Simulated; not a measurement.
# 5-layer 1T-HfSSe (AA) in a perpendicular field

What dipole does a perpendicular field induce in the 5-layer 1T-HfSSe (AA), and does the gap follow? A positive field points along +c.

Calculated with an electronic-structure code; plane-wave DFT, PBE-D3(BJ), built-in PAW.

## (1) Set-up

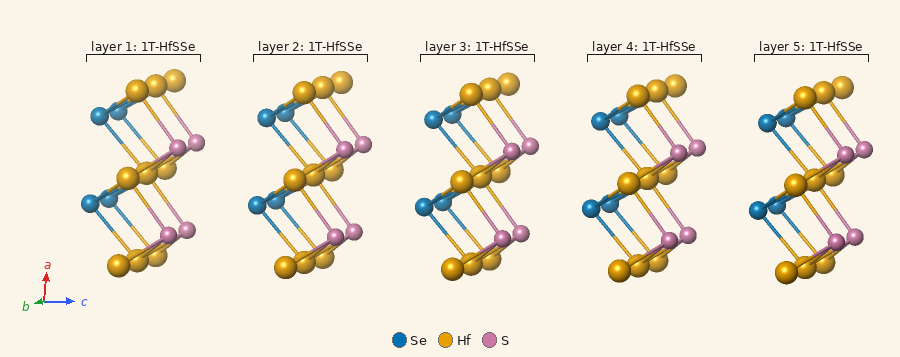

Start, viewed from the side, with the c axis across the page; selenium blue, hafnium orange, sulfur pink. 2×2×1 cells are drawn. Some periodic images of atoms are drawn too.

The cell holds 15 atoms: 5 Se, 5 Hf and 5 S. Its edges and angles: a = 3.700 Å, b = 3.700 Å, c = 89.011 Å, α = 90.0°, β = 90.0°, γ = 120.0°. Regions: layer 1: 1T-HfSSe, 3 atoms (1 Se, 1 Hf and 1 S); layer 2: 1T-HfSSe, 3 atoms (1 Se, 1 Hf and 1 S); layer 3: 1T-HfSSe, 3 atoms (1 Se, 1 Hf and 1 S); layer 4: 1T-HfSSe, 3 atoms (1 Se, 1 Hf and 1 S); layer 5: 1T-HfSSe, 3 atoms (1 Se, 1 Hf and 1 S). Vacuum lies along c.

## (2) Relaxing the slab

The starting cell is a guess, so the in-plane lattice and the atoms are relaxed first, with the slab cut off from its images along the normal.

Contents of input.yaml:

```yaml
crystal:
  lattice:
    - [3.7, 0.0, 0.0]
    - [-1.85, 3.204293994, 0.0]
    - [0.0, 0.0, 89.0106078762]
  atoms:
    - { symbol: Se, position: [0.6666666667, 0.3333333333, 0.3370384802] }
    - { symbol: Hf, position: [0.0, 0.0, 0.3572878952] }
    - { symbol: S, position: [0.3333333333, 0.6666666667, 0.374810625] }
    - { symbol: Se, position: [0.6666666667, 0.3333333333, 0.4090762039] }
    - { symbol: Hf, position: [0.0, 0.0, 0.4293256188] }
    - { symbol: S, position: [0.3333333333, 0.6666666667, 0.4468483488] }
    - { symbol: Se, position: [0.6666666667, 0.3333333333, 0.4811139276] }
    - { symbol: Hf, position: [0.0, 0.0, 0.5013633425] }
    - { symbol: S, position: [0.3333333333, 0.6666666667, 0.5188860724] }
    - { symbol: Se, position: [0.6666666667, 0.3333333333, 0.5531516512] }
    - { symbol: Hf, position: [0.0, 0.0, 0.5734010662] }
    - { symbol: S, position: [0.3333333333, 0.6666666667, 0.5909237961] }
    - { symbol: Se, position: [0.6666666667, 0.3333333333, 0.625189375] }
    - { symbol: Hf, position: [0.0, 0.0, 0.6454387899] }
    - { symbol: S, position: [0.3333333333, 0.6666666667, 0.6629615198] }
  periodic: [true, true, false]
kpoints:
  mp_grid: { grid: [12, 12, 1] }
hamiltonian:
  xc: pbe
  dispersion: d3bj
scf:
  occupations: { method: fermi_dirac, width: 0.05 }
  convergence: { dr2_threshold: 1.0e-09 }
relax:
  f_tol: 0.004
  max_steps: 90
  cell: {}
output:
  write_potential: true
  write_density: true
  volumetric_format: npy
```

On the command line:

```bash
$ dft run input.yaml --threads 4 --pin off --max-ram 12288MiB --backend cpu --events-out ev --progress --plain --runs-dir out
```

Numbers of over 12 decimals in the logs are rounded to 6 here.

Log:

```text
Warning: relax.cell: scf.convergence.dr2_threshold = 1e-9 eV is looser than the 9.8565702982e-11 eV advised for a relaxation that steers and ends on the stress (1e-10 eV for each atom of the cell: 15, times the square of relax.cell.stress_2d_tol = 0.05 N/m over 39.0 Å (the atoms' height at the walk's start and 5 Å past either face), 1.282e-2 GPa, over a crystal's default 0.05). What an SCF threshold leaves in a stress goes as its square root, and in the free energy as the threshold itself, and one threshold admits the most on a small cell: [figures from the program's tests cut] Set scf.convergence.dr2_threshold to 9.8565702982e-11 eV or tighter. [rest of the remark cut]
Engine: dft, x86_64-unknown-linux-gnu
Pseudopotentials: kind: paw
Pseudopotential: Se, paw, valence charge 16, recommended cutoff 420 eV (normal), Se.paw
Pseudopotential: Hf, paw, valence charge 26, recommended cutoff 420 eV (normal), Hf.paw
Pseudopotential: S, paw, valence charge 6, recommended cutoff 420 eV (normal), S.paw
Functional definition: PBE
  parameter kappa = 0.804
  parameter beta = 0.066725
  exchange = pbe_x(kappa = kappa, mu = beta*pi^2/3)
  correlation = pbe_c(beta = beta)
Crystal: 15 atoms, lattice volume = 1055.300 Å³
Basis set: ecut = 420 eV, 20673 PW (Γ), exchange–correlation on 50×50×1200 points (8 copies of the dense FFT grid, shifted against one another)
Bands: 144, of which v1, the nominal top of the filled ones, is band 120 counted from 1 (119 counted from 0)
Symmetry: 6 space group operations
Space group: P3m1 (ITA 156), of the structure as read, at distance tolerance 1.0e-4 Å
k-points: 19 of 144 (time reversal used)
Non-local potential: Se, projectors of the file, l = 0: 2, l = 1: 2, l = 2: 3, l = 3: 1
Non-local potential: Hf, projectors of the file, l = 0: 3, l = 1: 2, l = 2: 2, l = 3: 3
Non-local potential: S, projectors of the file, l = 0: 2, l = 1: 2, l = 2: 2
PAW form: soft (Blöchl's): semilocal exchange-correlation on the pseudo side does not see the compensation charge
PAW one-centre angular grid: Se, 590 points (default); XC on 64 Gauss nodes
PAW one-centre angular grid: Hf, 590 points (default); XC on 64 Gauss nodes
PAW one-centre angular grid: S, 110 points (default); XC on 64 Gauss nodes
Initial density: superposition of atomic densities (neutral atoms: chi_scale 0, normalization atom), corrected by the library's trained network
Initial wavefunctions: pseudopotential atomic-orbital guess
Functional: x = pbe(κ = 0.804, μ = 0.219515), c = pbe(β = 0.066725)
SCF iter   1: F=—  HF=-110487.445906 eV  |F-HF|=—  |Δ(HF+E_count)|=         —  Δρ=1.40e-3  dr2=2.40e0  ethr=1.77e-3  ⟨swp⟩=9.4  Hψ=13745  notcnv=0  defer=87
preconditioner: auto → LDOS  [metal: Δε(μ)=0.073 eV  Ē_g=11.695 eV  σ=0.050 eV  W_gap=0.35  n_scr=198 (ndim 8)  ℏωp=14.0 eV  f_vac=0.641  D(μ)=1.30/eV (n_scr^D=12)  β→1.0]
SCF iter   2: F=—  HF=-110487.459339 eV  |F-HF|=—  |Δ(HF+E_count)|=   1.34e-2  Δρ=2.18e-3  dr2=3.39e-1  ethr=1.00e-3  ⟨swp⟩=2.2  Hψ=3433  notcnv=0  defer=223
SCF iter   3: F=—  HF=-110487.416358 eV  |F-HF|=—  |Δ(HF+E_count)|=   4.30e-2  Δρ=8.67e-4  dr2=3.20e-2  ethr=1.41e-4  ⟨swp⟩=3.1  Hψ=4138  notcnv=0  defer=223
SCF iter   4: F=—  HF=-110487.415629 eV  |F-HF|=—  |Δ(HF+E_count)|=   7.29e-4  Δρ=7.36e-4  dr2=4.60e-2  ethr=1.33e-5  ⟨swp⟩=3.0  Hψ=4969  notcnv=0  defer=223
SCF iter   5: F=—  HF=-110487.411080 eV  |F-HF|=—  |Δ(HF+E_count)|=   4.55e-3  Δρ=2.17e-4  dr2=4.46e-3  ethr=1.33e-5  ⟨swp⟩=2.4  Hψ=3382  notcnv=0  defer=223
SCF iter   6: F=—  HF=-110487.410697 eV  |F-HF|=—  |Δ(HF+E_count)|=   3.83e-4  Δρ=8.64e-5  dr2=5.19e-4  ethr=1.86e-6  ⟨swp⟩=2.7  Hψ=3718  notcnv=0  defer=218
SCF iter   7: F=—  HF=-110487.410711 eV  |F-HF|=—  |Δ(HF+E_count)|=   1.45e-5  Δρ=4.31e-5  dr2=1.30e-4  ethr=2.16e-7  ⟨swp⟩=2.8  Hψ=4590  notcnv=0  defer=218
SCF iter   8: F=—  HF=-110487.410704 eV  |F-HF|=—  |Δ(HF+E_count)|=   6.88e-6  Δρ=2.21e-5  dr2=3.22e-5  ethr=5.40e-8  ⟨swp⟩=2.9  Hψ=4376  notcnv=0  defer=218
SCF iter   9: F=—  HF=-110487.410655 eV  |F-HF|=—  |Δ(HF+E_count)|=   4.90e-5  Δρ=1.25e-5  dr2=1.81e-5  ethr=1.34e-8  ⟨swp⟩=2.9  Hψ=4551  notcnv=0  defer=213
SCF iter  10: F=—  HF=-110487.410811 eV  |F-HF|=—  |Δ(HF+E_count)|=   1.56e-4  Δρ=6.49e-6  dr2=2.27e-6  ethr=7.55e-9  ⟨swp⟩=2.5  Hψ=3495  notcnv=0  defer=213
SCF iter  11: F=—  HF=-110487.410811 eV  |F-HF|=—  |Δ(HF+E_count)|=   1.36e-7  Δρ=4.20e-6  dr2=6.19e-7  ethr=9.45e-10  ⟨swp⟩=2.7  Hψ=4246  notcnv=0  defer=213
SCF iter  12: F=—  HF=-110487.410811 eV  |F-HF|=—  |Δ(HF+E_count)|=   2.19e-7  Δρ=2.09e-6  dr2=1.23e-7  ethr=2.58e-10  ⟨swp⟩=2.7  Hψ=4788  notcnv=0  defer=213
SCF iter  13: F=—  HF=-110487.410811 eV  |F-HF|=—  |Δ(HF+E_count)|=   5.96e-8  Δρ=1.23e-6  dr2=2.28e-8  ethr=5.12e-11  ⟨swp⟩=3.1  Hψ=4587  notcnv=0  defer=213
SCF iter  14: F=—  HF=-110487.410811 eV  |F-HF|=—  |Δ(HF+E_count)|=   4.77e-8  Δρ=6.43e-7  dr2=7.48e-9  ethr=9.52e-12  ⟨swp⟩=2.9  Hψ=5475  notcnv=0  defer=213
SCF iter  15: F=—  HF=-110487.410811 eV  |F-HF|=—  |Δ(HF+E_count)|=   1.75e-8  Δρ=3.26e-7  dr2=1.63e-9  ethr=3.12e-12  ⟨swp⟩=2.9  Hψ=4044  notcnv=0  defer=213
SCF iter  16: F=-110487.410811 eV  HF=-110487.410811 eV  |F-HF|=3.89e-9  |Δ(HF+E_count)|=   8.92e-9  Δρ=1.84e-7  dr2=6.62e-10  ethr=1.00e-12  ⟨swp⟩=10.1  Hψ=18405  notcnv=0
SCF 1 converged in 16 iterations: F = -110487.410811 eV  dr2 = 6.62e-10
  greatest PAW one-centre occupation: 1.000 electrons in one spin orbital (limit 2), on the Se atom at site 9 (counted from 0), in its partial waves of l = 2
relax step   1: F+E_penalty+E_count = -110487.41081149 eV  Δ(F+E_penalty+E_count) = +0.000e0 eV  max|allowed force component| = 1.810e0 eV/Å  Δτ_max = 0.0000 Å  P = -20.893 N/m  Ω = 1055.300 Å³  fix = [c, alpha, beta]  reactions: c -0.000 N/m  (16 SCF iters, accepted)
Crystal: 15 atoms, lattice volume = 1031.935 Å³
Basis set: ecut = 420 eV, 19941 PW (Γ), exchange–correlation on 50×50×1200 points (8 copies of the dense FFT grid, shifted against one another)
Initial density: handed on by an earlier stage of this run
Initial wavefunctions: those handed on with the density
iter 1 solved again at ethr=6.46e-4 eV; its pass at ethr=3.10e-3 eV (dr2=1.55e0 eV) is discarded
SCF iter   1: F=—  HF=-110489.228356 eV  |F-HF|=—  |Δ(HF+E_count)|=         —  Δρ=6.23e-3  dr2=1.57e0  ethr=6.46e-4  ⟨swp⟩=4.1  Hψ=14723  notcnv=0
preconditioner: auto → LDOS  [insulator: Δε(μ)=0.461 eV  Ē_g=12.022 eV  σ=0.050 eV  W_gap=0.98  n_scr=198 (ndim 8)  ℏωp=14.2 eV  f_vac=0.648  D(μ)=0.03/eV (n_scr^D=2)  ε∞_Penn≈2.4  β→1.0]
[...]
relax step   8: F+E_penalty+E_count = -110489.11933803 eV  Δ(F+E_penalty+E_count) = -3.783e-6 eV  max|allowed force component| = 8.095e-3 eV/Å  Δτ_max = 0.0154 Å  P = -0.029 N/m  Ω = 1034.909 Å³  energy of the carried Pulay correction = +8.451e-4 eV  fix = [c, alpha, beta]  reactions: c -0.000 N/m  (10 SCF iters, accepted)
relax step   9: F+E_penalty+E_count = -110489.11921209 eV  Δ(F+E_penalty+E_count) = +1.259e-4 eV  max|allowed force component| = 1.637e-2 eV/Å  Δτ_max = 0.0135 Å  P = +0.022 N/m  Ω = 1035.061 Å³  energy of the carried Pulay correction = +8.388e-4 eV  fix = [c, alpha, beta]  (10 SCF iters, rejected (line search))
relax step  10: F+E_penalty+E_count = -110489.11939309 eV  Δ(F+E_penalty+E_count) = -5.506e-5 eV  max|allowed force component| = 9.028e-4 eV/Å  Δτ_max = 0.0047 Å  P = -0.001 N/m  Ω = 1034.779 Å³  energy of the carried Pulay correction = +8.506e-4 eV  fix = [c, alpha, beta]  reactions: c -0.000 N/m  (10 SCF iters, accepted)
Initial wavefunctions: pseudopotential atomic-orbital guess (no wavefunctions were taken with the density)
iter 1 solved again at ethr=1.17e-7 eV; its pass at ethr=3.10e-3 eV (dr2=2.81e-4 eV) is discarded
SCF iter   1: F=—  HF=-110489.118244 eV  |F-HF|=—  |Δ(HF+E_count)|=         —  Δρ=1.04e-5  dr2=1.99e-7  ethr=1.17e-7  ⟨swp⟩=6.4  Hψ=27172  notcnv=0
preconditioner: auto → Resta (q_TF=auto, 2.139 Å⁻¹)  ε∞=2.4  [insulator: Δε(μ)=0.561 eV  Ē_g=11.987 eV  σ=0.050 eV  W_gap=0.99  n_scr=198 (ndim 8)  ℏωp=14.1 eV  f_vac=0.664  D(μ)=0.01/eV (n_scr^D=0)  ε∞_Penn≈2.4  vacuum switching on, ρ_ref=1.0e-2 e/Å³]
SCF iter   2: F=—  HF=-110489.118407 eV  |F-HF|=—  |Δ(HF+E_count)|=   1.62e-4  Δρ=6.60e-6  dr2=1.79e-7  ethr=8.27e-11  ⟨swp⟩=4.9  Hψ=9132  notcnv=0
SCF iter   3: F=—  HF=-110489.118407 eV  |F-HF|=—  |Δ(HF+E_count)|=   1.66e-8  Δρ=3.29e-6  dr2=3.73e-8  ethr=7.46e-11  ⟨swp⟩=2.4  Hψ=5189  notcnv=0
SCF iter   4: F=—  HF=-110489.118407 eV  |F-HF|=—  |Δ(HF+E_count)|=   3.80e-8  Δρ=1.58e-6  dr2=6.31e-8  ethr=1.56e-11  ⟨swp⟩=3.0  Hψ=5421  notcnv=0
SCF iter   5: F=—  HF=-110489.118407 eV  |F-HF|=—  |Δ(HF+E_count)|=   1.73e-9  Δρ=6.15e-7  dr2=3.93e-9  ethr=1.56e-11  ⟨swp⟩=2.8  Hψ=3455  notcnv=0
SCF iter   6: F=-110489.118407 eV  HF=-110489.118407 eV  |F-HF|=3.26e-9  |Δ(HF+E_count)|=  8.88e-10  Δρ=2.59e-7  dr2=2.09e-10  ethr=1.00e-12  ⟨swp⟩=13.3  Hψ=23951  notcnv=0
SCF 11 converged in 6 iterations: F = -110489.118407 eV  dr2 = 2.09e-10
relax step  11: F+E_penalty+E_count = -110489.11840668 eV  Δ(F+E_penalty+E_count) = +9.864e-4 eV  max|allowed force component| = 8.249e-4 eV/Å  Δτ_max = 0.0000 Å  P = +0.008 N/m  Ω = 1034.779 Å³  fix = [c, alpha, beta]  reactions: c +0.000 N/m  stress off target by 8.33e-3 N/m on what of the cell is left free  SCF on the basis re-selected at this cell (its energy is not comparable with the rows above)  (6 SCF iters)
basis re-selected at this cell: Δ(F+E_penalty+E_count) = +9.864e-4 eV, ΔP = +0.009 N/m vs the last step (what re-selecting the basis moved, of the pressure what is left beyond the Pulay correction that the steps carried, after the strain that the cell walked since its last selection, with what the two solves' SCF thresholds leave and, on support functions, any second-order correction that the steps lacked; it is no m [...]
WARN: The output density's exchange-correlation potential varies sharply where the density is thin. Do not read a vacuum level from v_tot or v_xc, or from such a field of the output density. On a cell that repeats whose density bears no net charge and no dipole along the vacuum's axis use v_es (v_loc + v_h of the components); under efield.dipole_correction with no amplitude use v_es + v_field, which holds any externa [...]
SCF converged after 6 iterations
Free energy (F): -110489.118407 eV
Harris-Foulkes:  -110489.118407 eV  (|F-HF|=3.26e-9)
Internal energy: -110489.118182 eV  (E = F + TS)
E sigma→0 (E₀):  -110489.118294 eV
Entropy (-TS):   -0.000225 eV (-0.015 meV/atom)
Fermi energy:    -5.412731 eV
--- Per-component energies (eV) ---
  E_band       = -6532.655745
  E_kinetic    = 3234.880089
  E_local      = -5643241.819603  (includes V_loc(G=0)·N_el)
  E_nonlocal   = -9058.328930
  E_hartree    = 2818296.691990
  E_xc         = -2507.917878
  E_vxc        = -2260.368609  (∫ρ·V_xc dr)
  E_paw        = -47189.609377  (= ΣΔE_a)
  E_vpaw       = 8199.594285  (= ΣTr[D̂ρ^β])
  E_aug_tail   = -0.002851  (compensation charges beyond the density's cutoff)
  E_ewald      = 2769982.012009
  E_disp       = -5.023632  (pairwise vdW)
  E_smearing   = -0.000225  (= −TS)
  E_closure    = 0.000000  (closes the sum)
  Σ components = -110489.118407   (vs F -110489.118407, Δ=0.00e0)
--- Forces (eV/Å), atoms counted from 1 ---
  atom   1  Se    -0.00000000     0.00000000    -0.00082448
  atom   2  Hf     0.00000000    -0.00000000    -0.00008138
  atom   3  S      0.00000000    -0.00000000     0.00008832
  atom   4  Se     0.00000000     0.00000000     0.00070508
  atom   5  Hf     0.00000000    -0.00000000     0.00032948
  atom   6  S      0.00000000    -0.00000000     0.00012904
  atom   7  Se     0.00000000     0.00000000     0.00065290
  atom   8  Hf    -0.00000000    -0.00000000    -0.00048958
  atom   9  S      0.00000000    -0.00000000    -0.00080895
  atom  10  Se     0.00000000     0.00000000    -0.00004190
  atom  11  Hf     0.00000000    -0.00000000    -0.00005740
  atom  12  S      0.00000000    -0.00000000     0.00019505
  atom  13  Se     0.00000000     0.00000000     0.00000885
  atom  14  Hf     0.00000000    -0.00000000    -0.00002425
  atom  15  S      0.00000000    -0.00000000     0.00022494
  max |Σ_I F_I| component: 5.72e-6 eV/Å
--- 2D stress c σ (N/m, compression-positive) ---
        0.008327      -0.000000       0.000000
       -0.000000       0.008327       0.000000
        0.000000       0.000000       0.000000
  P = ½ c Tr σ = 0.0083 N/m
--- Band table (eV; the first three rows and the last of 19) ---
  k-point 0: bands = [... 116 lower, -5.7052, -5.7052, -5.6728, -5.6728, -4.1619, -4.1619, -4.1417, -4.1417, ... 20 higher]
  k-point 1: bands = [... 116 lower, -5.9757, -5.9274, -5.9213, -5.8915, -4.1428, -4.1201, -4.1078, -4.0909, ... 20 higher]
  k-point 2: bands = [... 116 lower, -6.3241, -6.2858, -6.2467, -6.0425, -4.3231, -4.3122, -4.3003, -4.2825, ... 20 higher]
  k-point 18: bands = [... 116 lower, -7.8069, -7.8050, -7.7596, -7.7013, -3.4371, -3.3963, -3.3571, -3.3262, ... 20 higher]
  the weakly bound empty levels are not read free of the cell's end (no_gap_told)
--- Relaxed structure (10 steps of the walk, 9 accepted, 1 SCFs on fresh bases) ---
  F+E_penalty+E_count = -110489.11840668 eV   max|allowed force component| = 8.249e-4 eV/Å   (the final SCF, on the basis selected at the relaxed cell)
  cell:  # Å, volume = 1034.7793 Å³
    - [3.663850, -2.675649068404408e-18, 0]
    - [-1.831925, 3.172987, 0]
    - [0, 0, 89.0106078762]
  atoms:
    - { symbol: Se, position: [0.666667, 0.333333, 0.349454] }
    - { symbol: Hf, position: [1.8831388203608034e-17, 0, 0.367864] }
    - { symbol: S, position: [0.333333, 0.666667, 0.383635] }
    - { symbol: Se, position: [0.666667, 0.333333, 0.416279] }
    - { symbol: Hf, position: [9.448938103851303e-18, 0, 0.434632] }
    - { symbol: S, position: [0.333333, 0.666667, 0.450406] }
    - { symbol: Se, position: [0.666667, 0.333333, 0.482965] }
    - { symbol: Hf, position: [0, 0, 0.501317] }
    - { symbol: S, position: [0.333333, 0.666667, 0.517091] }
    - { symbol: Se, position: [0.666667, 0.333333, 0.549638] }
    - { symbol: Hf, position: [-9.63637599441258e-18, 0, 0.567989] }
    - { symbol: S, position: [0.333333, 0.666667, 0.583764] }
    - { symbol: Se, position: [0.666667, 0.333333, 0.616413] }
    - { symbol: Hf, position: [-1.897720426761526e-17, 0, 0.634781] }
    - { symbol: S, position: [0.333333, 0.666667, 0.650589] }
```

Wall time 18 min (4 threads of Intel Xeon Platinum 8488C (Sapphire Rapids), shared host); peak memory 4.3 GiB.

The steps of the relaxation:

```
step  energy less that of the first step (eV)  largest force component (eV/Å)  volume (Å³)
   1                                   0.0000                          1.8098      1055.30
   2                                  -1.4908                          0.4974      1031.93
   3                                  -1.5935                          0.0763      1034.30
   4                                  -1.6307                          0.0754      1031.51
   5                                  -1.6712                          0.0353      1032.93
   6                                  -1.6983                          0.0174      1033.15
   7                                  -1.7085                          0.0134      1034.47
   8                                  -1.7085                          0.0081      1034.91
   9                                  -1.7084                          0.0164      1035.06
  10                                  -1.7086                          0.0009      1034.78
 11*                                  -1.7076                          0.0008      1034.78
```

Relaxation steps marked * repeat the geometry before them on a plane-wave basis chosen anew for their cell, so energy and pressure can jump there. Relaxation step 9 was tried and not accepted.

The run keeps the 6 symmetry operations that it works with, so distortions that break them were not tested.

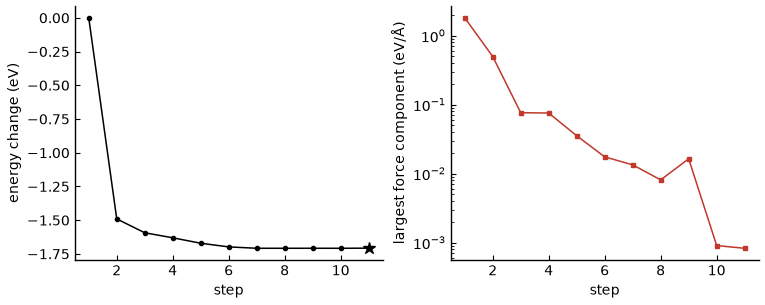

Energy and largest force along the relaxation. Stars mark steps on a basis chosen anew.

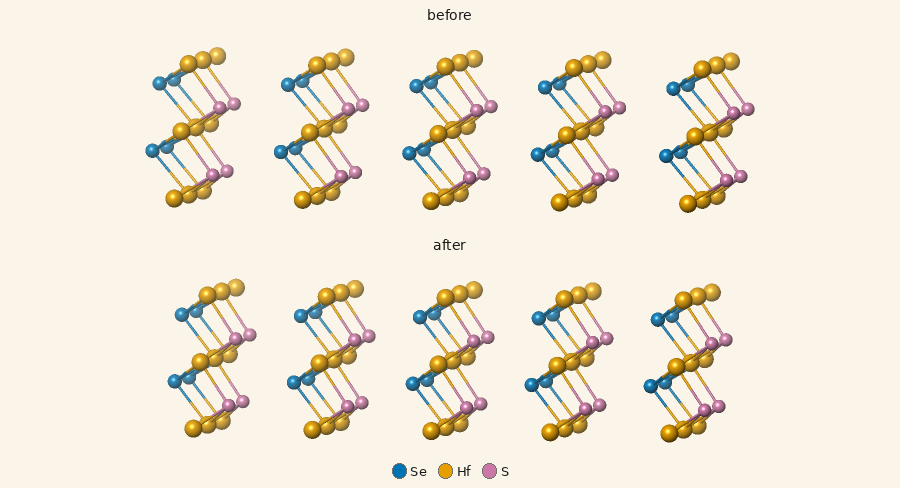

Before and after, at one scale.

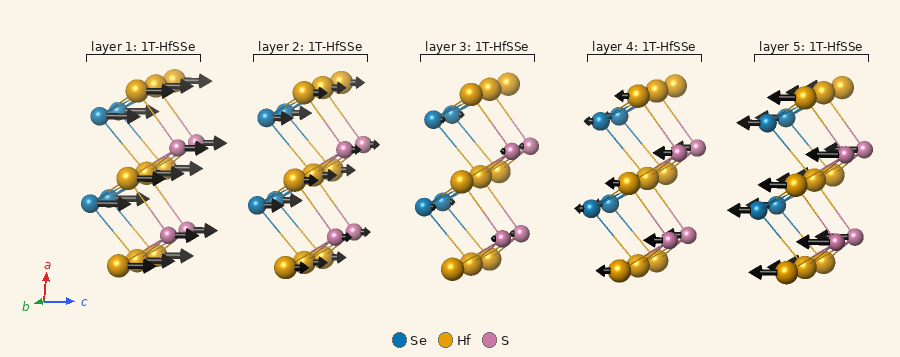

Displacements in the relaxation, exaggerated, measured against the changing cell; the longest in the cell stands for 1.11 Å. 2×2×1 cells are drawn. Some periodic images of atoms are drawn too.

```
cell as run  before  after  change
      a (Å)   3.700  3.664  -1.0 %
      b (Å)   3.700  3.664  -1.0 %
```

The atoms that moved most (Å, along periodic axes as changes of fractional coordinates times the final cell, across vacuum about the mean position):

```
atom     dx     dy      dz  length
 Se1  0.000  0.000   1.105   1.105
 S15  0.000  0.000  -1.101   1.101
Hf14  0.000  0.000  -0.949   0.949
 Hf2  0.000  0.000   0.941   0.941
  S3  0.000  0.000   0.785   0.785
Se13  0.000  0.000  -0.781   0.781
 Se4  0.000  0.000   0.641   0.641
 S12  0.000  0.000  -0.637   0.637
```

This step gave:

| Property | Result |
| --- | --- |
| energy at zero smearing | -110489.1183 eV |

The lattice constant a goes from 3.700 to 3.664 Å.

(Part 1 of 3 ends here.)

[Logs are printed without paths, hosts, clocks, repeated set-up lines and the standing remarks that a program may print on its own settings, such as how far it seeks lower states.]

[Hosts, paths, dates, database ids (printed as entryN), source tags and the programs' standing remarks are cut or masked in the printed files.]

[Maps of the electrostatic potential energy from the program leave out the sawtooth potential of an applied field or a dipole correction, so their vacuum need not be flat; planar profiles and work functions include it.]
